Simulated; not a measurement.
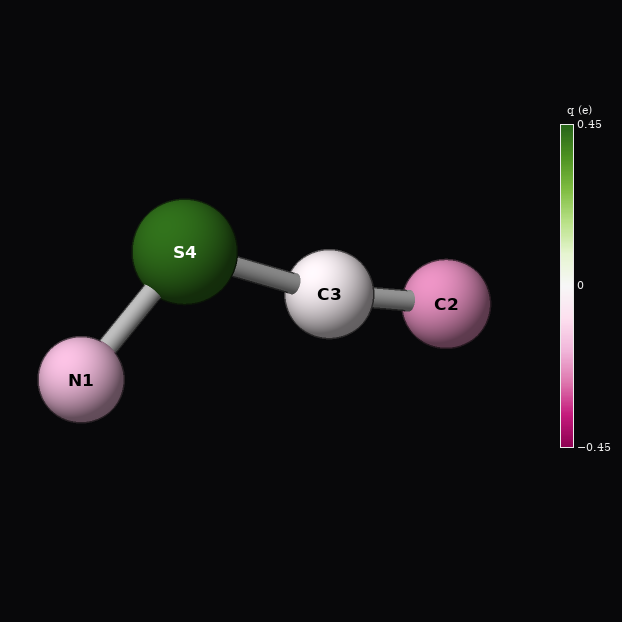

Atoms are coloured by their Mulliken charges. State: neutral, doublet. The computed structure is the end point of a PBE-D4/def2-SVP optimisation. No frequency run is at hand to confirm it as a minimum. Properties computed with UKS PBE-D4/def2-SVP.

List the Mulliken charges.

```csv
atom,value (e)
N1,−0.17
C2,−0.23
C3,−0.02
S4,0.43
```

Mulliken values depend strongly on the basis set and can even reverse the polarity of a bond.

The run behind this (4 atoms in its input) took 10 s of wall time on 2 threads of Arm Neoverse V2. The host was shared, so the time is rough. The program was a development build.
